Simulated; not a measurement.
# MoSSe/WS2 (heterobilayer): the gap up the ladder of methods, part 2 of 2

Aim: the gap of MoSSe/WS2 (heterobilayer) at several levels of theory on one structure, with the time that each takes.

Density functionals, hybrids and G0W0, plane waves, PAW. Known limits of the many-body steps: finite bands, screening cutoff and k mesh; no spin-orbit coupling in G0W0.

So far. Step 3 (LDA+SOC on the 9×9×1 mesh): Over mesh and listed points the gap is 0.856 eV, from k = Γ to k = (0.167, 0.167, 0.000). The least direct gap found is 1.346 eV, at k = (0.333, 0.333, 0.000). On the 9×9×1 mesh alone the same run gives 0.921 eV, so that mesh misses an edge of LDA+SOC: 0.921 − 0.856 = +0.065 eV. LDA+SOC against LDA: 0.856 − 0.876 = −0.020 eV, with the same mesh, set of files (read in its fully relativistic form for the spin-orbit run) and cutoff, and both edges at the same k points.

### 5. G0W0@LDA, 9×9×1 mesh, 530 empty bands, screening to 75 eV, PAW set soft_1 files

G0W0 replaces the xc potential by a self-energy built once from the orbitals of the start. Levels are corrected in the window of bands that the input names, at points of the mesh.

This step: G0W0 on LDA, plane waves, PAW; PAW set soft_1.

input.yaml

```yaml
crystal:
  lattice:
    - [3.1550065893, 0.0, 0.0]
    - [-1.5775032947, 2.7323158554, 0.0]
    - [0.0, 0.0, 41.7]
  atoms:
    - { symbol: Mo, position: [0.3333333333, 0.6666666667, 0.4301214285] }
    - { symbol: S, position: [0.6666666667, 0.3333333333, 0.4668163373] }
    - { symbol: Se, position: [0.6666666667, 0.3333333333, 0.3893680195] }
    - { symbol: W, position: [0.0, 0.0, 0.5734614976] }
    - { symbol: S, position: [0.3333333333, 0.6666666667, 0.6106319805] }
    - { symbol: S, position: [0.3333333333, 0.6666666667, 0.5362741724] }
  periodic: [true, true, false]
kpoints:
  mp_grid: { grid: [9, 9, 1] }
hamiltonian:
  xc: lda
  pseudopotentials: { kind: paw, paw: { folder: soft_1 }, xc_functional: pbe }
scf:
  occupations: { method: fixed }
  convergence: { dr2_threshold: 1.0e-10 }
gw:
  n_empty_bands: 530
  ecut_chi: 75.0
  qp_bands: [v2, c2]
  qp_kpoints: band_edges
  screening: { model: contour_deformation }
```

The run is started by

```console
$ dft run input.yaml --threads 2 --pin off --max-ram 92160MiB --backend cuda --events-out ev --progress --plain --runs-dir out --devices 1 --max-vram 13GiB
```

Numbers of over 12 decimals in the logs are rounded to 6 here.

The log of the run:

```text
GPUs: using 1 of 1 available (devices: 1).
[...]
GPU FFT provider: cuFFT
GPU libraries: cuBLAS 13.8.2, cuFFT 12.4.0, cuSOLVER 12.3.4
Crystal: 6 atoms, lattice volume = 359.474 Å³
Basis set: ecut = 420 eV, 6919 PW (Γ)
Bands: 38, of which v1, the nominal top of the filled ones, is band 31 counted from 1 (30 counted from 0)
Symmetry: 6 space group operations
[...]
k-points: 12 of 81 (time reversal used)
[...]
4    33     -3.2676   -14.7180    -4.5186   -20.0950  0.7182    -2.3836    -2.4091  root *
[...]
11    30     -5.8766   -19.0368     0.4769   -18.8459  0.7340    -5.5917    -5.5905  root
    11    31     -5.5952   -18.9231     0.4686   -18.6179  0.7487    -5.4322    -5.4318  root
    11    32     -4.0174   -16.0638    -3.8343   -20.7874  0.7292    -3.1079    -3.1282  root
    11    33     -3.7532   -15.8112    -3.5627   -20.2031  0.7499    -2.9101    -2.9241  root
[key lines of the parts left out:]
SCF converged after 18 iterations
Free energy (F): -22970.631599 eV
Fermi energy:    -5.072855 eV
```

It took 1.8 min on 1 × NVIDIA H100 80GB HBM3 (shared by 6 runs) with 2 threads of AMD EPYC 7R13 (Zen 3), shared host; peak memory 2.8 GiB.

Numbers from this step:

| Quantity | Value |
| --- | --- |
| bands summed | 561 |
| plane waves in the screening matrix | 515 |
| G0W0 gap over the corrected points | 1.572 eV |
| k of the valence top | 0, 0, 0 |
| k of the conduction bottom | 0.1111, 0.2222, 0 |
| starting gap on the mesh | 0.9476 eV |
| Z at the valence top | 0.7444 |
| Z at the conduction bottom | 0.7431 |
| least direct G0W0 gap over the corrected points | 2.304 eV |

Over 11 of 12 irreducible mesh points the G0W0 gap is 1.572 eV, from k = Γ to k = (0.111, 0.222, 0.000). The LDA gap of this run on the mesh is 0.948 eV. The two states that bound the G0W0 gap lie that far apart at the start, so the correction of the gap is 1.572 − 0.948 = +0.624 eV. The program's warnings for this run: eigensolver not converged; metallic iterate.

### 6. The ladder

Each gap is the least one over the points named; times are wall times on shared hosts, not benchmarks. A G0W0 time includes the run's own self-consistent start. Runs with listed points see these and the mesh alone, so an edge that moves elsewhere is missed. Rows marked * are further runs, not shown as steps, whose inputs differ from the G0W0 step on the same start in the columns given; solver thresholds can differ too.

```
    level   mesh       files, cutoff  bands summed, screening                            points  gap (eV)  valence top      conduction bottom  least direct gap (eV)     time
      LDA  9×9×1  soft_1 PAW, 420 eV                        -                     mesh and path     0.876            Γ  (0.167, 0.167, 0.000)                  1.578    7.7 s
  LDA+SOC  9×9×1  soft_1 PAW, 420 eV                        -            mesh and listed points     0.856            Γ  (0.167, 0.167, 0.000)                  1.346     12 s
    HSE06  9×9×1  soft_1 PAW, 420 eV                        -            mesh and listed points     1.459            Γ  (0.167, 0.167, 0.000)                  2.037     64 s
G0W0@LDA*  9×9×1  soft_1 PAW, 420 eV               245, 41 eV  11 of 12 irreducible mesh points     1.524            Γ  (0.111, 0.222, 0.000)                  2.335     53 s
 G0W0@LDA  9×9×1  soft_1 PAW, 420 eV               561, 75 eV  11 of 12 irreducible mesh points     1.572            Γ  (0.111, 0.222, 0.000)                  2.304  1.8 min
```

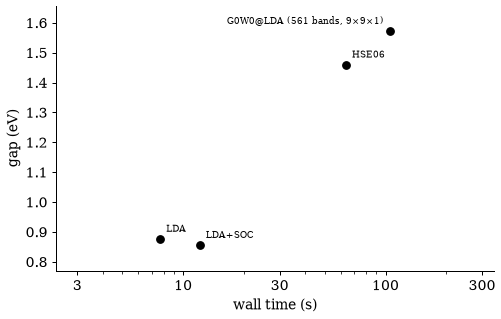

Gap against wall time for the runs shown as steps.

### 7. Results

| Quantity | Value |
| --- | --- |
| LDA, over mesh and path | 0.876 eV |
| LDA+SOC, over mesh and listed points | 0.856 eV |
| HSE06, over mesh and listed points | 1.459 eV |
| G0W0@LDA (561 bands, 9×9×1), over 11 of 12 irreducible mesh points | 1.572 eV |
| known limits | finite bands, screening cutoff and k mesh; no spin-orbit coupling in G0W0 |

**Reading.** The rows run from 0.856 eV (LDA+SOC) to 1.572 eV (G0W0@LDA (561 bands, 9×9×1)). They differ in bands and screening cutoff of G0W0 and the points over which the gap was sought as well as in level, so only pairs that share these are like for like. LDA+SOC against LDA: 0.856 − 0.876 = −0.020 eV, with the same mesh, set of files (read in its fully relativistic form for the spin-orbit run) and cutoff, and both edges at the same k points. The spin-orbit run sees mesh and listed points alone, so its gap is an upper bound: the coupling can move an edge off these points, the more so as this crystal has no centre of inversion, and the change over the zone, its sign included where it is small, is not known. HSE06 against LDA: 1.459 − 0.876 = +0.583 eV, with the same mesh, files and cutoff, and both edges at the same k points. G0W0@LDA (561 bands, 9×9×1) moves the gap of its own start on the mesh by 1.572 − 0.948 = +0.624 eV, between the same two levels. Over mesh and path, LDA puts the conduction bottom at k = (0.167, 0.167, 0.000), where no G0W0 correction was computed. The G0W0 gap over the whole zone is therefore not known from this run; at its settings it can only be equal to or under the 1.572 eV found, and no correction is carried over from another point. For the start itself the gap is 0.876 eV over mesh and path and 0.948 eV on the mesh of the G0W0 run. What spin-orbit coupling does to the G0W0 levels was not computed, so no sum with the G0W0 gap is formed. For G0W0@LDA: from 245 bands and 41 eV to 561 bands and 75 eV the gap moves by 1.572 − 1.524 = +0.048 eV; bands and screening cutoff rise together, so their parts are not told apart. Two runs can't test a law of convergence, so the limit is not known. For G0W0@LDA (561 bands, 9×9×1): the program's warnings for this run: eigensolver not converged; metallic iterate. For the further run with 245 bands on the 9×9×1 mesh, the program warns: metallic iterate. The G0W0 runs are scalar-relativistic. No pair of G0W0 runs that differ in the mesh alone is shown (9×9×1 is a supercell whose nearest images lie 28 Å apart), so the error from the mesh is not known here. G0W0 is shown with one set of atomic data (soft_1 PAW), so the error from the files is not known here.

[Paths, hosts, dates, memory and timing lines, banners, echoed tables and standing remarks are left out of the program output.]

[Logs are printed without paths, hosts, clocks, repeated set-up lines and the standing remarks that a program may print on its own settings, such as how far it seeks lower states.]

[Runs of the session that timed out or met a known fault of the program may be left out.]

[Cells called generated may have been cut or substituted from an entry of the Crystallography Open Database or the Materials Project.]

[Hosts, paths, dates, database ids (printed as entryN), source tags and the programs' standing remarks are cut or masked in the printed files.]
